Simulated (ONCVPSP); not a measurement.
# Pseudopotential generation for Mo: ONCV, PBE

Aim: build the potential from the settings below, then test how well it stands in for the atom: other configurations, scattering, ghost states and the plane-wave cutoff that it needs.

The numbers are computed with ONCVPSP 4.0.1.1 (patched build) (PBE, scalar-relativistic, spin-unpolarised reference atom).

## (1) The atom and the settings

The settings as typed:

| Item | Value |
| --- | --- |
| element | molybdenum (Mo, Z = 42) |
| type | optimised norm-conserving Vanderbilt (ONCV) |
| frozen core | [Kr] |
| valence charge | 6 |
| reference configuration | 4d5 5s0.5 (charge +0.5) |
| partial waves | 5s: rc 3.00 bohr, ncon 3, nbas 8, qcut 1.9 1/bohr, 2 projectors, debl 1.2 Ha; p scattering state at 0.34 Ha: rc 3.05 bohr, ncon 5, nbas 8, qcut 2.3 1/bohr, 1 projector; 4d: rc 2.10 bohr, ncon 4, nbas 9, qcut 7.8 1/bohr, 2 projectors, debl 0.6 Ha |
| local potential | polynomial inside 1.30 bohr (lpopt 5, dvloc0 1 Ha) |
| core correction | Teter function, fcfact 2.5, rcfact 1.05 |

An earlier all-electron run gives the scale for the radii.

All-electron outer shells of the reference configuration (PBE, scalar-relativistic, ld1.x):

```json
{"shell": "4p", "level (eV)": "-41.72", "outermost node (bohr)": "0.52", "outermost maximum (bohr)": "1.08"}
{"shell": "4d", "level (eV)": "-6.94", "outermost node (bohr)": "0.53", "outermost maximum (bohr)": "1.38"}
{"shell": "5s", "level (eV)": "-6.86", "outermost node (bohr)": "1.34", "outermost maximum (bohr)": "2.86"}
{"shell": "5p", "level (eV)": "-3.36", "outermost node (bohr)": "1.54", "outermost maximum (bohr)": "3.76"}
```

## (2) Generation

The input, Mo.dat:

```
# ATOM AND REFERENCE CONFIGURATION
# atsym  z   nc   nv     iexc    psfile
  Mo 42.00    8    2        4      upf
#
#   n    l    f
    1    0    2.00
    2    0    2.00
    2    1    6.00
    3    0    2.00
    3    1    6.00
    3    2   10.00
    4    0    2.00
    4    1    6.00
    4    2    5.00
    5    0    0.50
#
# PSEUDOPOTENTIAL AND OPTIMIZATION
# lmax
    2
#
#   l,   rc,      ep,       ncon, nbas, qcut
    0    3.00    0.00    3    8    1.90
    1    3.05    0.34    5    8    2.30
    2    2.10    0.00    4    9    7.80
#
# LOCAL POTENTIAL
# lloc, lpopt,  rc(5),   dvloc0
    4    5    1.30    1.00
#
# VANDERBILT-KLEINMAN-BYLANDER PROJECTORs
# l, nproj, debl
    0    2    1.20
    1    1    2.30
    2    2    0.60
#
# MODEL CORE CHARGE
# icmod, fcfact, rcfact
    3    2.50    1.05
#
# LOG DERIVATIVE ANALYSIS
# epsh1, epsh2, depsh
   -2.00    5.00    0.02
#
# OUTPUT GRID
# rlmax, drl
    6.00    0.01
#
# TEST CONFIGURATIONS
# ncnf
    4
# nvcnf
#   n    l    f
    2
    4    2    5.00
    5    0    1.00
#
    2
    4    2    5.00
    5    0    0.00
#
    2
    4    2    4.00
    5    0    0.00
#
    3
    4    2    5.00
    5    0    0.00
    5    1    1.00
#
```

Command:

```console
$ oncvpsp.x < Mo.dat > Mo.out
```

The output, Mo.out (without the consistency checks and plot data):

```text
ONCVPSP  (Optimized Norm-Conservinng Vanderbilt PSeudopotential)
scalar-relativistic version 4.0.1.1, modified

#   n    l    f        energy (Ha)
    1    0    2.00    -7.2858846E+02
    2    0    2.00    -1.0300082E+02
    2    1    6.00    -9.2091433E+01
    3    0    2.00    -1.7629035E+01
    3    1    6.00    -1.4053730E+01
    3    2   10.00    -8.2374419E+00
    4    0    2.00    -2.4829262E+00
    4    1    6.00    -1.5332737E+00
    4    2    5.00    -2.5501703E-01
    5    0    0.50    -2.5206680E-01

Reference configufation results
  iterations    24
  all-electron total energy (Ha)   -4.04851913D+03

Begin loop to  construct optimized pseudo wave functions
and semi-local pseudopoentials for all angular momenta

   Wellstate for l =  0  n =  7
     eigenvalue =   0.9479
     asymptotic potential =   1.4479
     half-point radius =  6.1303

Calculating optimized projector #   1

 for l=   0

    Fraction of norm inside rc  0.416032
    Optimizing pswf for qcut=   1.90 a_B^-1,  ecut=   1.81 Ha
    Residual kinetic energy error=  2.47D-03 Ha

    Energy error per electron        Cutoff
         Ha          eV             Ha
         0.01000     0.27211        1.16
         0.00100     0.02721        3.55
         0.00010     0.00272       20.04
         0.00001     0.00027       37.70

Calculating optimized projector #   2

 for l=   0

    Fraction of norm inside rc  0.148957
    Optimizing pswf for qcut=   1.90 a_B^-1,  ecut=   1.81 Ha
    Residual kinetic energy error=  7.79D-02 Ha

    Energy error per electron        Cutoff
         Ha          eV             Ha
         0.01000     0.27211        3.09
         0.00100     0.02721       13.41
         0.00010     0.00272       26.63
         0.00001     0.00027       38.97

WARNING wellstate: moderately localized bound state found for n= 5 l=  1
WARNING scattering state with energy  0.05000000
WARNING will be used for the first projector

   Wellstate for l =  1  n =  6
     eigenvalue =   0.0500
     asymptotic potential =   0.5500
     half-point radius = 15.2714

Calculating optimized projector #   1

 for l=   1

    Fraction of norm inside rc  0.107751
    Optimizing pswf for qcut=   2.31 a_B^-1,  ecut=   2.66 Ha
    Residual kinetic energy error=  3.16D-04 Ha

    Energy error per electron        Cutoff
         Ha          eV             Ha
         0.01000     0.27211        0.59
         0.00100     0.02721        2.02
         0.00010     0.00272        4.54
         0.00001     0.00027       16.85

   Wellstate for l =  2  n =  5
     eigenvalue =   0.3450
     asymptotic potential =   0.8450
     half-point radius =  5.1051

Calculating optimized projector #   1

 for l=   2

    Fraction of norm inside rc  0.654504
    Optimizing pswf for qcut=   7.79 a_B^-1,  ecut=  30.37 Ha
    Residual kinetic energy error=  3.54D-08 Ha

    Energy error per electron        Cutoff
         Ha          eV             Ha
         0.01000     0.27211       13.70
         0.00100     0.02721       18.14
         0.00010     0.00272       21.79
         0.00001     0.00027       24.82

Calculating optimized projector #   2

 for l=   2

    Fraction of norm inside rc  0.148255
    Optimizing pswf for qcut=   7.79 a_B^-1,  ecut=  30.37 Ha
    Residual kinetic energy error=  3.27D-08 Ha

    Energy error per electron        Cutoff
         Ha          eV             Ha
         0.01000     0.27211       12.58
         0.00100     0.02721       17.26
         0.00010     0.00272       21.33
         0.00001     0.00027       24.63

Construct Vanderbilt / Kleinmman-Bylander projectors

B matrix Hermiticity error, ll=   0
   1   2   -4.2924E-05

  Orthonormal projector coefficients  6.3517E+00  1.0438E+00

B matrix Hermiticity error, ll=   2
   1   2    4.3158E-05

  Orthonormal projector coefficients -2.6324E+00  8.1411E-01

Model core correction analysis
  based on d2Exc/dn_idn_j

d2excae - all-electron derivatives

   -1.872328D-02   -1.280474D-02
   -1.280287D-02   -3.205952D-02

d2excps - pseudofunction derivatives with no core correction

   -3.316130D-02   -1.546636D-02
   -1.546101D-02   -3.389370D-02

rms 2nd derivative error    7.516155E-03

rmatch, rhocmatch    1.7503    0.8380

Teter function model core charge with specified parameters

d2excps - pseudofunction derivatives with core correction

   -2.972364D-02   -1.518865D-02
   -1.518352D-02   -3.381305D-02

rms 2nd derivative error    5.818787E-03

Pseudoatom total energy   -7.680676

Diagnostic tests using Vanderbilt-Kleinman-Bylander pseudopotentials
  1 or more projectors used as specified by nproj input data

   l    rcore       rmatch      e in        delta e   norm test  slope test

   0   3.0166200   3.1082112  -0.2520668   0.0000523   1.0001048   1.0016592
   0   3.0166200   3.1082112   0.9479332   0.0000596   0.9999845   0.9999845

   1   3.0529281   3.1456216   0.0500000   0.0000008   1.0000006   1.0000006

   2   2.1068895   2.1708593  -0.2550170  -0.0000127   1.0000649   1.0000207
   2   2.1068895   2.1708593   0.3449830  -0.0000331   1.0001581   1.0001581

 Testing for bound ghosts
   n   l    E NL Schr. Eq   E Basis Diag.   E Cutoff

       0                       -2.252148     28.67  WARNING - GHOST(-)
   1   0       -0.252015       -0.251241     28.67

       1                       -1.352239     23.72  WARNING - GHOST(-)
   2   1       -0.123652       -0.117322     23.72

   3   2       -0.255030       -0.253262     99.82

 Testing for highly-localized positive-energy ghosts
       l    <radius>/rc     E Basis Diag.   E Cutoff

Test configuration 0

   n   l     f        eae           eps        diff
   1   0  2.0000 -728.58846405
   2   0  2.0000 -103.00082049
   2   1  6.0000  -92.09143347
   3   0  2.0000  -17.62903498
   3   1  6.0000  -14.05373026
   3   2 10.0000   -8.23744190
   4   0  2.0000   -2.48292620
   4   1  6.0000   -1.53327375
   4   2  5.0000   -0.25501703   -0.25502973   -1.27D-05
   5   0  0.5000   -0.25206680   -0.25201451    5.23D-05

    Total energies and differences
      AE_ref= -4.04851913D+03  AE_tst= -4.04851913D+03  dif=  0.00D+00
      PS_ref= -7.68067609D+00  PS_tst= -7.68067609D+00  dif= -1.07D-14
      PSP excitation error=  1.07D-14

Test configuration 1

   n   l     f        eae           eps        diff
   1   0  2.0000 -728.47039780
   2   0  2.0000 -102.88456092
   2   1  6.0000  -91.97505839
   3   0  2.0000  -17.51227143
   3   1  6.0000  -13.93697492
   3   2 10.0000   -8.12082945
   4   0  2.0000   -2.36471407
   4   1  6.0000   -1.41432009
   4   2  5.0000   -0.13792070   -0.13825341   -3.33D-04
   5   0  1.0000   -0.15018184   -0.15056652   -3.85D-04

    Total energies and differences
      AE_ref= -4.04851913D+03  AE_tst= -4.04861934D+03  dif= -1.00D-01
      PS_ref= -7.68067609D+00  PS_tst= -7.78102119D+00  dif= -1.00D-01
      PSP excitation error=  1.33D-04

Test configuration 2

   n   l     f        eae           eps        diff
   1   0  2.0000 -728.71926635
   2   0  2.0000 -103.12951684
   2   1  6.0000  -92.22026278
   3   0  2.0000  -17.75824307
   3   1  6.0000  -14.18292710
   3   2 10.0000   -8.36647840
   4   0  2.0000   -2.61340332
   4   1  6.0000   -1.66434364
   4   2  5.0000   -0.38270971   -0.38190186    8.08D-04

    Total energies and differences
      AE_ref= -4.04851913D+03  AE_tst= -4.04836612D+03  dif=  1.53D-01
      PS_ref= -7.68067609D+00  PS_tst= -7.52795088D+00  dif=  1.53D-01
      PSP excitation error=  2.80D-04

Test configuration 3

   n   l     f        eae           eps        diff
   1   0  2.0000 -729.15509199
   2   0  2.0000 -103.56975447
   2   1  6.0000  -92.66017218
   3   0  2.0000  -18.19629598
   3   1  6.0000  -14.62097519
   3   2 10.0000   -8.80496008
   4   0  2.0000   -3.04115194
   4   1  6.0000   -2.08554804
   4   2  4.0000   -0.76537044   -0.76662100   -1.25D-03

    Total energies and differences
      AE_ref= -4.04851913D+03  AE_tst= -4.04779792D+03  dif=  7.21D-01
      PS_ref= -7.68067609D+00  PS_tst= -6.95990954D+00  dif=  7.21D-01
      PSP excitation error=  4.40D-04

Test configuration 4

   n   l     f        eae           eps        diff
   1   0  2.0000 -728.52007829
   2   0  2.0000 -102.93243705
   2   1  6.0000  -92.02299958
   3   0  2.0000  -17.56086872
   3   1  6.0000  -13.98555348
   3   2 10.0000   -8.16925317
   4   0  2.0000   -2.41482968
   4   1  6.0000   -1.46494492
   4   2  5.0000   -0.18489787   -0.18575827   -8.60D-04
   5   1  1.0000   -0.06408568   -0.06428146   -1.96D-04

    Total energies and differences
      AE_ref= -4.04851913D+03  AE_tst= -4.04850393D+03  dif=  1.52D-02
      PS_ref= -7.68067609D+00  PS_tst= -7.66571924D+00  dif=  1.50D-02
      PSP excitation error=  2.44D-04
```

Run time: 5.6 s. Hardware: 1 thread of Neoverse-N1, shared host.

The projector energies used in the p channel were 0.050 Ha; the program set a typed value aside.

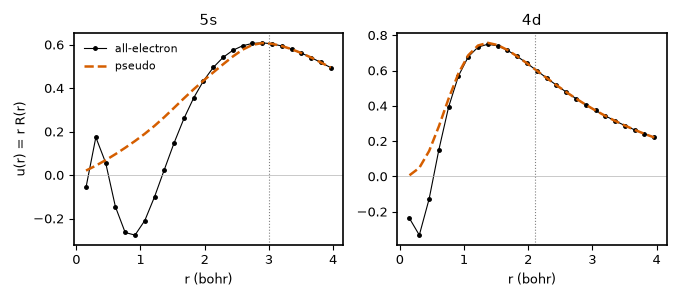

All-electron and pseudo partial waves (5s, 4d), with the matching radii dotted. The curves join 26 sampled radii, too few to resolve the innermost nodes.

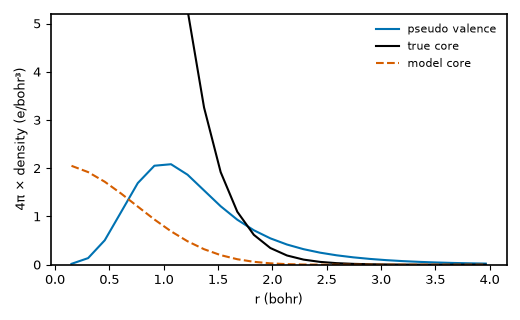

Valence density, true core and model core. The true core is left out near the nucleus, where the program caps it.

## (3) Transferability, from the output's test configurations

Excitation and ionisation energies from 4d5 5s0.5, with the error of the potential.

| valence configuration | charge | ΔE all-electron (eV) | error AE − PS (meV) |
| --- | --- | --- | --- |
| 4d5 5s1 | 0 | -2.727 | +3.6 |
| 4d5 5s0 | +1 | 4.163 | +7.6 |
| 4d4 5s0 | +2 | 19.625 | +12 |
| 4d5 5s0 5p1 | 0 | 0.414 | +6.6 |

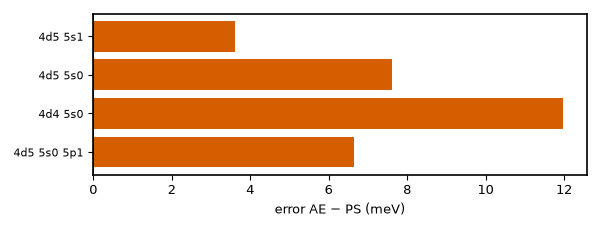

Error of the potential in each test configuration.

## (4) Logarithmic derivatives

Taken from the files of the generation run. The phase is arctan(r·R′/R) of the radial function R, unwrapped, with energies in Ha. A pole is an energy at which the radial function vanishes at the test radius. The pseudo phase is shifted by a multiple of π to meet the all-electron one at the reference energy. Levels narrower than the energy grid can be missing from the poles. The last column is the largest difference on the grid between −0.5 and +0.5 Ha.

```tsv
channel	radius (bohr)	reference (Ha)	poles AE	poles PS	window around the reference with phases within 0.05 rad (Ha)	largest difference near zero (rad)
s	3.05	-0.25	0.53, 3.80	0.53, 2.42	below 1.5	0.000
p	3.09	0.05	-1.52, 0.96, 4.23	-1.34, 0.87, 3.02	-1.3 to 1.1	0.018
d	2.13	-0.26	0.36	0.36	the whole range	0.000
```

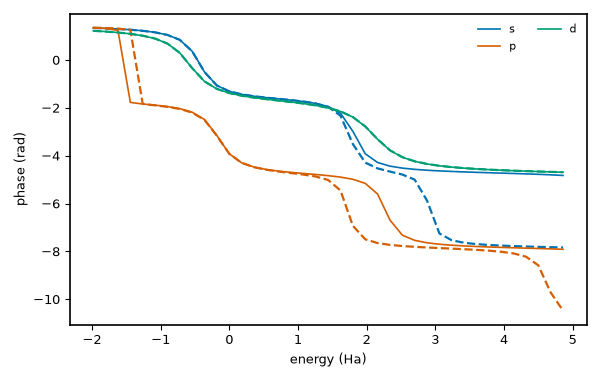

Phases by channel: all-electron solid, pseudo dashed.

## (5) Plane-wave cutoff and ghosts

From the same output: the cutoffs (Ha) at which the residual kinetic energy of the hardest occupied pseudo-wave falls to 1 and 0.1 mHa per electron are 18 Ha and 22 Ha.

The program's own ghost test: GHOST(-) flagged for s at -61.3 eV, p at -36.8 eV; no localised positive-energy state flagged.

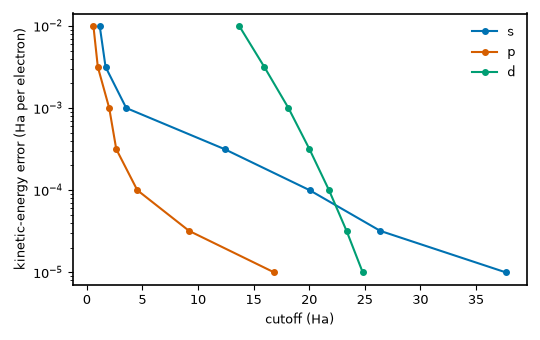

Convergence profile of the first projector's wave in each channel.

## (6) What came out

```
                                                quantity                           value
  cutoffs for 1 and 0.1 mHa per electron, occupied waves                 18 Ha and 22 Ha
                                            bound ghosts  s at -61.28 eV, p at -36.80 eV
                                          GHOST(+) flags              none at low energy
                            largest test error (AE − PS)            +12 meV, for 4d4 5s0
largest phase difference near zero energy, channels read                       0.018 rad
 rms error of d²Exc/dn², without and with the model core               7.52 and 5.82 mHa
                 projector energies reset by the program                     p: 0.050 Ha
```

It has a bound ghost (s, p), a state that the atom doesn't have, and that rules the file out. By total energies transferability is good: the largest error is 12 meV on 19.6 eV, for 4d4 5s0. Atomic tests can pass in spite of a ghost, since they solve only for the levels asked. The potential is of middling hardness: the looser tolerance needs 18 Ha. At the looser tolerance the 4d wave is the slowest; 5s needs 4 Ha. Near zero energy the phases of the channels with partial waves agree within 0.018 rad. These are tests on the free atom; a crystal test is still owed.
